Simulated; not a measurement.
Geometry relaxation of GaNH$_{2}$F

- system: GaNH$_{2}$F, multiplicity 2
- method: r2SCAN/def2-SVP, UKS

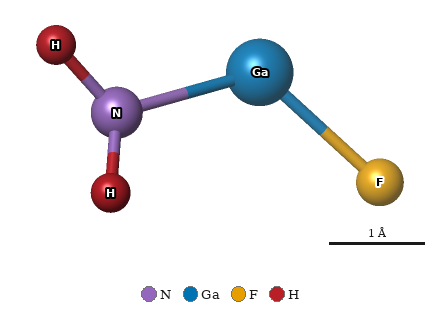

The structure as given in the input (ball-and-stick view, seen at a tilt). Sticks mark near contacts. Bond lengths as drawn: F–Ga 1.74 Å, Ga–N 1.79 Å and H–N 1.01 Å.

## Input file
```yaml
crystal:
  periodic: [false, false, false]
  atoms:
    - {symbol: "N", position_ang: [-0.297500, 0.963700, -0.172700]}
    - {symbol: Ga, position_ang: [0.284200, -0.715300, 0.042000]}
    - {symbol: F, position_ang: [-0.455300, -2.067700, -0.763400]}
    - {symbol: H, position_ang: [0.025100, 1.704800, 0.425700]}
    - {symbol: H, position_ang: [-1.199500, 1.152100, -0.575400]}
basis:
  gaussian:
    orbitals: def2-SVP
magnetization:
  spin_polarized: true
  initial_magnetization: 1
hamiltonian:
  xc: r2scan
relax: {}
```

Machine: 1 thread of Arm Neoverse V2, 24 GiB of memory available, shared host.

Launched with:
```bash
dft run molecule.yaml --threads 1 --pin off --max-ram 3480MiB --events-out events.jsonl --progress --plain --runs-dir runs
```

## Output
```
The last accepted step is kept in runs//last_step.txt (removed where the run ends without a failure and the disk answers)
Functional definition: r2SCAN
  name "r2SCAN"
  parameter k0 = 0.174
  parameter k1 = 0.065
  parameter a1 = 4.9479
  exchange = r2scan_x(k0 = k0, k1 = k1, a1 = a1)
  correlation = r2scan_c
791 factors; their error is unknown
mean field evaluation 1: about -56596.1329 eV, gradient 5.1e1 eV
mean field evaluation 2: about -56548.3772 eV, gradient 1.0e2 eV
mean field evaluation 4: about -56605.3054 eV, gradient 1.2e1 eV
mean field evaluation 8: about -56605.8838 eV, gradient 5.0e-2 eV
mean field evaluation 16: about -56605.8411 eV, gradient 1.6e-4 eV
mean field -56605.84113838 eV, -2080.2262930182 hartree, gradient 4.7e-5 eV, S^2 0.753505; 0 other end points of the search recorded, 0 dependent functions left out
the calculation of the forces begins
reference -56605.84115151 eV, -2080.2262935009 hartree; 25, 24 occupied and 45, 46 virtual orbitals, 791 factors
relax step   1: F+E_penalty+E_count = -56605.84113838 eV  Δ(F+E_penalty+E_count) = +0.000e0 eV  max|allowed force component| = 9.446e-1 eV/Å  Δτ_max = 0.0000 Å  (30 SCF iters, accepted)
these checks for a lower state are left out or cut short: starts, cluster_reference, orbital_swaps, neighbouring_geometries, increment
791 factors; their error is unknown
mean field -56605.89145323 eV, -2080.2281420548 hartree, gradient 2.3e-5 eV, S^2 0.753634; 0 other end points of the search recorded, 0 dependent functions left out
the calculation of the forces begins
reference -56605.89146623 eV, -2080.2281425325 hartree; 25, 24 occupied and 45, 46 virtual orbitals, 791 factors
relax step   2: F+E_penalty+E_count = -56605.89145323 eV  Δ(F+E_penalty+E_count) = -5.031e-2 eV  max|allowed force component| = 3.872e-1 eV/Å  Δτ_max = 0.0539 Å  (33 SCF iters, accepted)
these checks for a lower state are left out or cut short: starts, cluster_reference, orbital_swaps, neighbouring_geometries, increment
791 factors; their error is unknown
mean field evaluation 32: about -56605.9044 eV, gradient 1.6e-5 eV
mean field -56605.90439592 eV, -2080.2286176902 hartree, gradient 1.6e-5 eV, S^2 0.753728; 0 other end points of the search recorded, 0 dependent functions left out
the calculation of the forces begins
reference -56605.90440882 eV, -2080.2286181642 hartree; 25, 24 occupied and 45, 46 virtual orbitals, 791 factors
relax step   3: F+E_penalty+E_count = -56605.90439592 eV  Δ(F+E_penalty+E_count) = -1.294e-2 eV  max|allowed force component| = 1.247e-1 eV/Å  Δτ_max = 0.0698 Å  (35 SCF iters, accepted)
these checks for a lower state are left out or cut short: starts, cluster_reference, orbital_swaps, neighbouring_geometries, increment
791 factors; their error is unknown
mean field -56605.90689368 eV, -2080.2287094810 hartree, gradient 1.6e-5 eV, S^2 0.753713; 0 other end points of the search recorded, 0 dependent functions left out
the calculation of the forces begins
reference -56605.90690660 eV, -2080.2287099557 hartree; 25, 24 occupied and 45, 46 virtual orbitals, 791 factors
relax step   4: F+E_penalty+E_count = -56605.90689368 eV  Δ(F+E_penalty+E_count) = -2.498e-3 eV  max|allowed force component| = 7.809e-2 eV/Å  Δτ_max = 0.0190 Å  (35 SCF iters, accepted)
these checks for a lower state are left out or cut short: starts, cluster_reference, orbital_swaps, neighbouring_geometries, increment
791 factors; their error is unknown
mean field -56605.90804556 eV, -2080.2287518117 hartree, gradient 2.5e-5 eV, S^2 0.753866; 0 other end points of the search recorded, 0 dependent functions left out
the calculation of the forces begins
reference -56605.90805847 eV, -2080.2287522862 hartree; 25, 24 occupied and 45, 46 virtual orbitals, 791 factors
relax step   5: F+E_penalty+E_count = -56605.90804556 eV  Δ(F+E_penalty+E_count) = -1.152e-3 eV  max|allowed force component| = 1.949e-1 eV/Å  Δτ_max = 0.0550 Å  (35 SCF iters, accepted)
these checks for a lower state are left out or cut short: starts, cluster_reference, orbital_swaps, neighbouring_geometries, increment
791 factors; their error is unknown
mean field -56605.90989893 eV, -2080.2288199219 hartree, gradient 1.4e-5 eV, S^2 0.753845; 0 other end points of the search recorded, 0 dependent functions left out
the calculation of the forces begins
reference -56605.90991184 eV, -2080.2288203964 hartree; 25, 24 occupied and 45, 46 virtual orbitals, 791 factors
relax step   6: F+E_penalty+E_count = -56605.90989893 eV  Δ(F+E_penalty+E_count) = -1.853e-3 eV  max|allowed force component| = 3.076e-2 eV/Å  Δτ_max = 0.0213 Å  (34 SCF iters, accepted)
these checks for a lower state are left out or cut short: starts, cluster_reference, orbital_swaps, neighbouring_geometries, increment
791 factors; their error is unknown
mean field -56605.90999781 eV, -2080.2288235556 hartree, gradient 1.4e-5 eV, S^2 0.753847; 0 other end points of the search recorded, 0 dependent functions left out
the calculation of the forces begins
reference -56605.91001072 eV, -2080.2288240302 hartree; 25, 24 occupied and 45, 46 virtual orbitals, 791 factors
relax step   7: F+E_penalty+E_count = -56605.90999781 eV  Δ(F+E_penalty+E_count) = -9.888e-5 eV  max|allowed force component| = 1.682e-2 eV/Å  Δτ_max = 0.0120 Å  (34 SCF iters, accepted)
these checks for a lower state are left out or cut short: starts, cluster_reference, orbital_swaps, neighbouring_geometries, increment
791 factors; their error is unknown
mean field evaluation 64: about -56605.9100 eV, gradient 5.1e-4 eV
mean field -56605.91002300 eV, -2080.2288244812 hartree, gradient 1.9e-5 eV, S^2 0.753856; 0 other end points of the search recorded, 0 dependent functions left out
the calculation of the forces begins
reference -56605.91003591 eV, -2080.2288249558 hartree; 25, 24 occupied and 45, 46 virtual orbitals, 791 factors
relax step   8: F+E_penalty+E_count = -56605.91002300 eV  Δ(F+E_penalty+E_count) = -2.519e-5 eV  max|allowed force component| = 1.587e-3 eV/Å  Δτ_max = 0.0036 Å  (29 SCF iters, accepted)
```

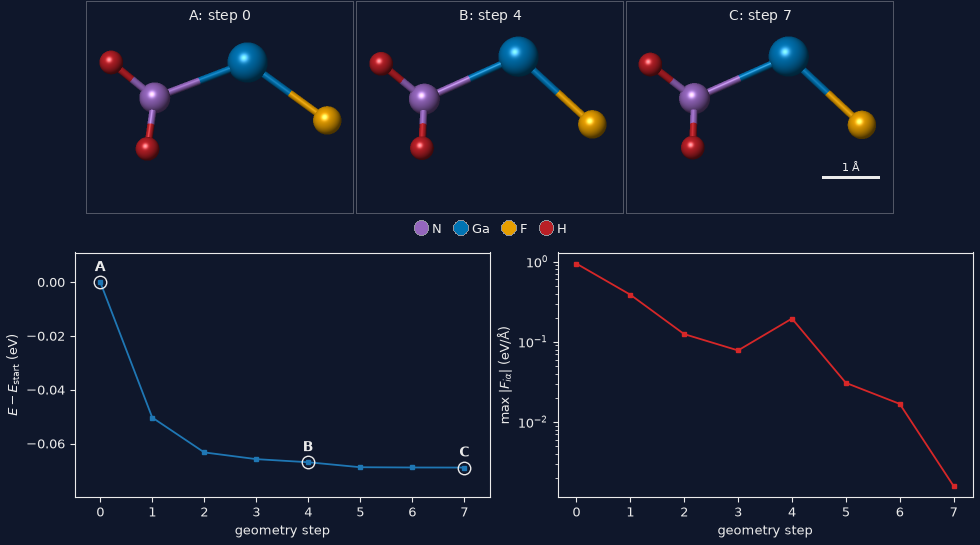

Frames of the relaxation (ball-and-stick view, seen at a tilt) above the curves, on which the letters mark them (the first geometry is step 0 here and step 1 in the log).

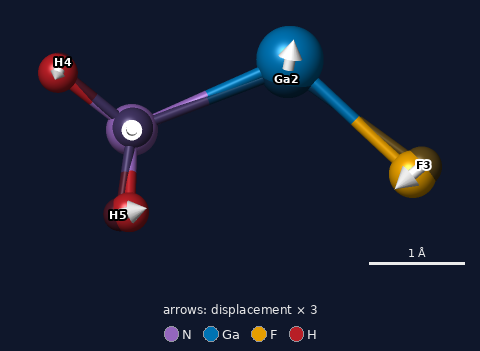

Start (faint) and end (solid) with the displacements as white arrows, magnified 3 times (ball-and-stick view, seen at a tilt). The two geometries are laid on each other by the best rigid fit. The largest move after the best rigid fit is that of F3, 0.12 Å. Largest moves by element: F 0.12 Å, Ga 0.11 Å, H 0.10 Å, N 0.08 Å. Among the contacts that change: N1–Ga2 1.790 → 1.838 Å, Ga2–F3 1.739 → 1.768 Å, N1–H4 1.006 → 1.017 Å. Among the angles that change: N1–Ga2–F3 122.4° → 112.8°, Ga2–N1–H5 121.0° → 116.2°, H4–N1–H5 112.8° → 110.2°. The energy falls by 0.069 eV in 7 geometry steps. The largest force component goes from 0.94 to 0.0016 eV/Å. (Atoms are counted from 1 in the order of the input.)

```
791 factors; their error is unknown
mean field -56605.91002300 eV, -2080.2288244812 hartree, gradient 2.1e-5 eV, S^2 0.753856; 1 other end points of the search recorded, 0 dependent functions left out
the calculation of the forces begins
reference -56605.91003591 eV, -2080.2288249558 hartree; 25, 24 occupied and 45, 46 virtual orbitals, 791 factors
Total energy: -56605.91003591 eV, -2080.2288249558 hartree
Atom 0 at    -0.244340     0.966263    -0.231627 Å, force    -0.000299    -0.000558     0.000934 eV/Å
Atom 1 at     0.331270    -0.740129     0.138312 Å, force    -0.000669     0.000164    -0.000681 eV/Å
Atom 2 at    -0.510753    -1.968696    -0.814404 Å, force     0.000487     0.001587     0.000638 eV/Å
Atom 3 at    -0.007492     1.721974     0.406551 Å, force     0.000180    -0.000787    -0.000673 eV/Å
Atom 4 at    -1.211685     1.058188    -0.542633 Å, force     0.000302    -0.000406    -0.000219 eV/Å
Dipole moment:     0.042859     0.466258     0.346202 e Å
```

## Trajectory as extended XYZ (Å, eV, eV/Å), 8 frames, from step=1 to step=8
```
5
Properties=species:S:1:pos:R:3:forces:R:3 step=1 energy=-56605.84114
N    -0.2975    0.9637   -0.1727   -0.0827   0.1487  -0.2925
Ga    0.2842   -0.7153    0.0420    0.9446  -0.2768   0.7231
F    -0.4553   -2.0677   -0.7634   -0.4673  -0.4226  -0.4570
H     0.0251    1.7048    0.4257    0.1040   0.3306   0.2229
H    -1.1995    1.1521   -0.5754   -0.4986   0.2201  -0.1965
5
Properties=species:S:1:pos:R:3:forces:R:3 step=2 energy=-56605.89145
N    -0.2997    0.9512   -0.1674   -0.0605   0.1458  -0.1251
Ga    0.3169   -0.7311    0.0818    0.3872  -0.1342   0.3117
F    -0.4764   -2.0336   -0.7875   -0.2043  -0.1421  -0.1967
H     0.0261    1.7187    0.4081   -0.0219   0.0808   0.0276
H    -1.2099    1.1324   -0.5787   -0.1005   0.0496  -0.0175
5
Properties=species:S:1:pos:R:3:forces:R:3 step=3 energy=-56605.90440
N    -0.2862    0.9396   -0.1762    0.0885   0.0942   0.0140
Ga    0.3518   -0.7434    0.1266   -0.1247  -0.0805  -0.0964
F    -0.5081   -1.9764   -0.8118    0.0655   0.0500   0.0664
H     0.0114    1.7281    0.3904   -0.0325  -0.0023  -0.0066
H    -1.2119    1.0897   -0.5728    0.0033  -0.0614   0.0226
5
Properties=species:S:1:pos:R:3:forces:R:3 step=4 energy=-56605.90689
N    -0.2744    0.9484   -0.1882    0.0438   0.0781  -0.0099
Ga    0.3471   -0.7418    0.1195   -0.0525  -0.0609  -0.0259
F    -0.5097   -1.9831   -0.8070    0.0312   0.0410   0.0270
H     0.0030    1.7285    0.4006   -0.0144  -0.0182  -0.0085
H    -1.2091    1.0855   -0.5687   -0.0081  -0.0400   0.0172
5
Properties=species:S:1:pos:R:3:forces:R:3 step=5 energy=-56605.90805
N    -0.2559    0.9695   -0.2355    0.1719  -0.1949  -0.0086
Ga    0.3289   -0.7359    0.1381   -0.0559   0.0159  -0.0535
F    -0.5015   -1.9765   -0.8105    0.0119   0.0106   0.0132
H     0.0051    1.7068    0.4107   -0.0561   0.1365   0.0327
H    -1.2196    1.0737   -0.5465   -0.0718   0.0319   0.0162
5
Properties=species:S:1:pos:R:3:forces:R:3 step=6 energy=-56605.90990
N    -0.2489    0.9634   -0.2270    0.0145   0.0308   0.0116
Ga    0.3274   -0.7416    0.1415   -0.0006  -0.0117  -0.0074
F    -0.5059   -1.9713   -0.8181    0.0013   0.0088   0.0094
H    -0.0014    1.7247    0.4013   -0.0166  -0.0273  -0.0152
H    -1.2142    1.0623   -0.5415    0.0014  -0.0005   0.0015
5
Properties=species:S:1:pos:R:3:forces:R:3 step=7 energy=-56605.91000
N    -0.2435    0.9661   -0.2320   -0.0013   0.0168   0.0096
Ga    0.3341   -0.7396    0.1362   -0.0037  -0.0021   0.0012
F    -0.5131   -1.9677   -0.8124    0.0019  -0.0019  -0.0021
H    -0.0101    1.7210    0.4087    0.0057  -0.0056  -0.0064
H    -1.2104    1.0578   -0.5443   -0.0026  -0.0072  -0.0023
5
Properties=species:S:1:pos:R:3:forces:R:3 step=8 energy=-56605.91002
N    -0.2443    0.9663   -0.2316   -0.0003  -0.0006   0.0009
Ga    0.3313   -0.7401    0.1383   -0.0007   0.0002  -0.0007
F    -0.5108   -1.9687   -0.8144    0.0005   0.0016   0.0006
H    -0.0075    1.7220    0.4066    0.0002  -0.0008  -0.0007
H    -1.2117    1.0582   -0.5426    0.0003  -0.0004  -0.0002
```

## Summary

| quantity | value |
| --- | --- |
| outcome | converged |
| total energy | −2080.228825 hartree |
| basis functions | 70 |
| largest force | 0.002 eV/Å |
| ⟨S²⟩ | 0.754 |
| SCF solution under orbital rotations | stable |
| dipole moment | 2.80 D |
| wall time | 50 s |
| peak memory | 0.17 GiB |
